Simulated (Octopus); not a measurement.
**TlF (SMILES [F][Tl]), step by step**

Wanted: a series of 14 runs (PBE, PBEsol) of TlF. The setting varied is the box margin, stencil order. 

The results are computed with Octopus 16.4.

8 further runs of the same task are left out: 8 set aside as unsound or not needed.

## (1) The structure to begin with

TlF: 2 atoms, total charge 0, spin state singlet. As SMILES, `[F][Tl]`. Geometry: the measured bond length.

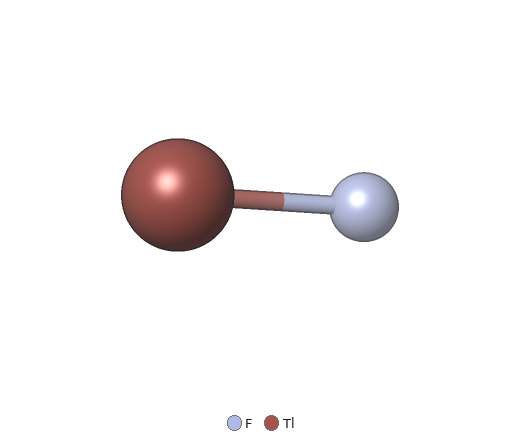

The structure, seen from a chosen angle (fluorine light blue, thallium brown).

## (2) Energy and gradient at PBE (scalar, in the pseudopotentials, hgh_lda potentials, box margin 3.5 angstrom, extra states 0, grid spacing 0.13 angstrom, mix field default) (run 1)

The run is started by

```console
$ OMP_NUM_THREADS=1 octopus > gs.log
```

Standard output:

```text
Version                : 16.4
************************** Calculation Mode **************************
Input: [CalculationMode = gs]
Input: [SpinComponents = unpolarized]
******************************* Space ********************************
Octopus will run in 3 dimension(s).
Octopus will treat the system as periodic in 0 dimension(s).
Input: [AllElectronType = no]
Input: [PseudopotentialSet = hgh_lda]
Reading Coordinates from Coordinates block
****************************** Species *******************************
  Species 'F'
    type             : pseudopotential
    file format      : HGH
    valence charge   : 7.0
    atomic number    :   9
    form on file     : kleinman-bylander
    lmax             : 1
    llocal           : -1
    projectors per l : 3
    total projectors : 6
    application form : kleinman-bylander
    orbitals         :  4
    bound orbitals   :  4
  Species 'Tl'
    type             : pseudopotential
    file format      : HGH
    valence charge   : 3.0
    atomic number    :  81
    form on file     : kleinman-bylander
    lmax             : 2
    llocal           : -1
    projectors per l : 3
    total projectors : 9
    application form : kleinman-bylander
    orbitals         :  4
    bound orbitals   :  4
***************************** Symmetries *****************************
Symmetry elements : (Cinf) (sigma)
Symmetry group    : Cinfv
Input: [CurvMethod = curv_affine]
Input: [DerivativesStencil = stencil_star]
Input: [SmearingFunction = semiconducting]
Input: [SymmetrizeDensity = no]
******************************* States *******************************
Total electronic charge  =       10.000
Number of states         =        5
States block-size        =        4
************************** Parallelization ***************************
Info: Octopus will run in *serial*
******************************** Grid ********************************
Simulation Box:
  Type = minimum
  Radius  [A] =   3.500
Main mesh:
  Spacing [A] = ( 0.130, 0.130, 0.130)    volume/point [A^3] =      0.00220
  # inner mesh =     116969
  # total mesh =     162473
  Grid Cutoff [eV] =  2225.030333    Grid Cutoff [Ry] =   163.536727
Input: [StatesPack = yes]
** Warning:
**   The XCFunctional that you selected does not match the one used
**   to generate the pseudopotentials.
Input: [StatesOrthogonalization = cholesky_serial]
**************************** Theory Level ****************************
Input: [TheoryLevel = kohn_sham]
Exchange-correlation:
  Exchange
    Perdew, Burke & Ernzerhof (GGA)
  Correlation
    Perdew, Burke & Ernzerhof (GGA)
****************************** Hartree *******************************
Input: [DressedOrbitals = no]
The chosen Poisson solver is 'interpolating scaling functions'
Input: [FilterPotentials = filter_TS]
Info: Pseudopotential for F
  Radii for localized parts:
    local part     =  0.5 A
    non-local part =  0.6 A
    orbitals       =  3.5 A
Info: Pseudopotential for Tl
  Radii for localized parts:
    local part     =  1.3 A
    non-local part =  2.9 A
    orbitals       =  7.0 A
Input: [RelativisticCorrection = non_relativistic]
Input: [DFTULevel = dft_u_none]
Input: [MagneticConstrain = 0]
****************** Approximate memory requirements *******************
Mesh
  global  :       1.2 MiB
  local   :       5.0 MiB
  total   :       6.2 MiB
States
  real    :       6.2 MiB (par_kpoints + par_states + par_domains)
  complex :      12.4 MiB (par_kpoints + par_states + par_domains)
Info: Generating external potential
      done.
Input: [InteractionTiming = timing_exact]
Info: Octopus initialization completed.
Info: Starting calculation mode.
Info: Allocating ground state wave-functions
      Block       1 contains       4 states:       1 -       4
      Block       2 contains       1 states:       5 -       5
Info: Ground-state allocation done.
Info: Could not find 'restart/gs' directory for restart.
Info: No restart information will be read.
** Warning:
**   Unable to read wavefunctions.
**   Starting from scratch!
**************************** Eigensolver *****************************
Input: [Eigensolver = cg]
Input: [Preconditioner = pre_filter]
Input: [PreconditionerFilterFactor = 0.5000]
Input: [SubspaceDiagonalization = standard]
Input: [MixField = potential] (what to mix during SCF cycles)
Input: [MixingScheme = broyden]
Info: Mixing uses    4 steps and restarts after   20 steps.
Input: [LCAOStart = lcao_states]
Input: [LCAOScaleFactor = 1.000]
Input: [LCAOMaximumOrbitalRadius = 10.58 A]
Info: Double-precision storage for     3 extra orbitals will be allocated.
Info: Unnormalized total charge =      9.954357
Info: Renormalized total charge =     10.000000
Info: Setting up Hamiltonian.
Info: Performing initial LCAO calculation with      8 orbitals.
Info: Getting Hamiltonian matrix elements.
Eigenvalues [eV]
 #st  Spin   Eigenvalue      Occupation
   1   --   -30.935878       2.000000
   2   --   -12.793770       2.000000
   3   --   -11.588739       2.000000
   4   --   -11.588739       2.000000
   5   --    -8.428215       2.000000
Info: Ground-state restart information will be written to 'restart/gs'.
Info: SCF using real wavefunctions.
Info: Starting SCF iteration.
*********************** SCF CYCLE ITER #    1 ************************
 etot  = -8.27327765E+02 abs_ev   =  1.08E+00 rel_ev   =  7.15E-03
 ediff =        3.04E+01 abs_dens =  1.56E+00 rel_dens =  1.56E-01
Converged eigenvectors: 0
#  State  Eigenvalue [eV]  Occupation    Error
      1      -31.107051    2.000000   ( 8.6E-02)
      2      -12.895992    2.000000   ( 3.8E-02)
      3      -11.622953    2.000000   ( 3.1E-02)
      4      -11.622953    2.000000   ( 3.1E-02)
      5       -8.628694    2.000000   ( 7.8E-02)
                                                                     ^
*********************** SCF CYCLE ITER #    2 ************************
 etot  = -7.42541514E+02 abs_ev   =  3.19E+01 rel_ev   =  2.66E-01
 ediff =        3.12E+00 abs_dens =  8.24E-01 rel_dens =  8.24E-02
Converged eigenvectors: 0
#  State  Eigenvalue [eV]  Occupation    Error
      1      -26.827767    2.000000   ( 1.9E-02)
      2      -10.676095    2.000000   ( 1.1E-01)
      3       -7.583773    2.000000   ( 4.4E-02)
      4       -7.583773    2.000000   ( 4.4E-02)
      5       -7.246974    2.000000   ( 1.7E-02)
                                                                     ^
[eigenvalue tables of the cycles between left out]
*********************** SCF CYCLE ITER #    3 ************************
 etot  = -7.02266719E+02 abs_ev   =  8.95E+00 rel_ev   =  8.07E-02
 ediff =        1.48E+00 abs_dens =  4.87E-01 rel_dens =  4.87E-02
*********************** SCF CYCLE ITER #    4 ************************
 etot  = -7.39093164E+02 abs_ev   =  1.32E+01 rel_ev   =  1.06E-01
 ediff =        1.35E+00 abs_dens =  3.93E-01 rel_dens =  3.93E-02
*********************** SCF CYCLE ITER #    5 ************************
 etot  = -7.34046525E+02 abs_ev   =  4.89E+00 rel_ev   =  4.10E-02
 ediff =        1.85E-01 abs_dens =  7.14E-02 rel_dens =  7.14E-03
*********************** SCF CYCLE ITER #    6 ************************
 etot  = -7.18614954E+02 abs_ev   =  6.02E+00 rel_ev   =  5.32E-02
 ediff =        5.67E-01 abs_dens =  1.51E-01 rel_dens =  1.51E-02
*********************** SCF CYCLE ITER #    7 ************************
 etot  = -7.19977862E+02 abs_ev   =  1.26E+00 rel_ev   =  1.11E-02
 ediff =        5.01E-02 abs_dens =  2.37E-02 rel_dens =  2.37E-03
*********************** SCF CYCLE ITER #    8 ************************
 etot  = -7.20146285E+02 abs_ev   =  2.01E-01 rel_ev   =  1.76E-03
 ediff =        6.19E-03 abs_dens =  2.40E-03 rel_dens =  2.40E-04
*********************** SCF CYCLE ITER #    9 ************************
 etot  = -7.21400008E+02 abs_ev   =  4.61E-01 rel_ev   =  4.00E-03
 ediff =        4.61E-02 abs_dens =  1.27E-02 rel_dens =  1.27E-03
*********************** SCF CYCLE ITER #   10 ************************
 etot  = -7.21237660E+02 abs_ev   =  1.33E-01 rel_ev   =  1.16E-03
 ediff =        5.97E-03 abs_dens =  1.92E-03 rel_dens =  1.92E-04
*********************** SCF CYCLE ITER #   11 ************************
 etot  = -7.21165821E+02 abs_ev   =  2.83E-02 rel_ev   =  2.46E-04
 ediff =        2.64E-03 abs_dens =  9.17E-04 rel_dens =  9.17E-05
*********************** SCF CYCLE ITER #   12 ************************
 etot  = -7.20866319E+02 abs_ev   =  1.04E-01 rel_ev   =  9.04E-04
 ediff =        1.10E-02 abs_dens =  3.18E-03 rel_dens =  3.18E-04
*********************** SCF CYCLE ITER #   13 ************************
 etot  = -7.20821635E+02 abs_ev   =  1.01E-02 rel_ev   =  8.77E-05
 ediff =        1.64E-03 abs_dens =  1.08E-03 rel_dens =  1.08E-04
*********************** SCF CYCLE ITER #   14 ************************
 etot  = -7.20923568E+02 abs_ev   =  3.78E-02 rel_ev   =  3.29E-04
 ediff =        3.75E-03 abs_dens =  1.01E-03 rel_dens =  1.01E-04
*********************** SCF CYCLE ITER #   15 ************************
 etot  = -7.21099109E+02 abs_ev   =  5.81E-02 rel_ev   =  5.05E-04
 ediff =        6.45E-03 abs_dens =  1.78E-03 rel_dens =  1.78E-04
*********************** SCF CYCLE ITER #   16 ************************
 etot  = -7.21011551E+02 abs_ev   =  4.07E-02 rel_ev   =  3.54E-04
 ediff =        3.22E-03 abs_dens =  8.06E-04 rel_dens =  8.06E-05
*********************** SCF CYCLE ITER #   17 ************************
 etot  = -7.20954967E+02 abs_ev   =  1.44E-02 rel_ev   =  1.26E-04
 ediff =        2.08E-03 abs_dens =  6.35E-04 rel_dens =  6.35E-05
*********************** SCF CYCLE ITER #   18 ************************
 etot  = -7.20957597E+02 abs_ev   =  2.93E-03 rel_ev   =  2.55E-05
 ediff =        9.66E-05 abs_dens =  5.58E-05 rel_dens =  5.58E-06
*********************** SCF CYCLE ITER #   19 ************************
 etot  = -7.20968695E+02 abs_ev   =  4.16E-03 rel_ev   =  3.62E-05
 ediff =        4.08E-04 abs_dens =  1.07E-04 rel_dens =  1.07E-05
*********************** SCF CYCLE ITER #   20 ************************
 etot  = -7.20972960E+02 abs_ev   =  5.72E-04 rel_ev   =  4.98E-06
 ediff =        1.57E-04 abs_dens =  5.52E-05 rel_dens =  5.52E-06
*********************** SCF CYCLE ITER #   21 ************************
 etot  = -7.20969600E+02 abs_ev   =  1.26E-03 rel_ev   =  1.09E-05
 ediff =        1.23E-04 abs_dens =  3.26E-05 rel_dens =  3.26E-06
*********************** SCF CYCLE ITER #   22 ************************
 etot  = -7.20966619E+02 abs_ev   =  7.71E-04 rel_ev   =  6.71E-06
 ediff =        1.10E-04 abs_dens =  3.32E-05 rel_dens =  3.32E-06
*********************** SCF CYCLE ITER #   23 ************************
 etot  = -7.20966659E+02 abs_ev   =  1.20E-04 rel_ev   =  1.04E-06
 ediff =        1.49E-06 abs_dens =  4.93E-06 rel_dens =  4.93E-07
Converged eigenvectors: 0
#  State  Eigenvalue [eV]  Occupation    Error
      1      -26.200710    2.000000   ( 8.4E-07)
      2      -10.404068    2.000000   ( 3.8E-07)
      3       -7.002513    2.000000   ( 2.3E-07)
      4       -7.002513    2.000000   ( 2.3E-07)
      5       -6.845715    2.000000   ( 2.3E-07)
                                                                     ^
*********************** SCF CYCLE ITER #   24 ************************
 etot  = -7.20967031E+02 abs_ev   =  1.33E-04 rel_ev   =  1.16E-06
 ediff =        1.36E-05 abs_dens =  3.98E-06 rel_dens =  3.98E-07
Converged eigenvectors: 0
#  State  Eigenvalue [eV]  Occupation    Error
      1      -26.200729    2.000000   ( 7.3E-07)
      2      -10.404071    2.000000   ( 3.3E-07)
      3       -7.002530    2.000000   ( 1.7E-07)
      4       -7.002530    2.000000   ( 1.7E-07)
      5       -6.845726    2.000000   ( 1.9E-07)
                                                                     ^
Info: SCF converged in   24 iterations
** Warning:
**   Some of the states are not fully converged!
Info: Number of matrix-vector products:       1782
Octopus emitted 3 warnings.
```

Run time: 12 s. Hardware: 1 thread of AMD EPYC 9R45 (Zen 5), shared host; peak memory 0.12 GiB.

[end of part 1 of 4]
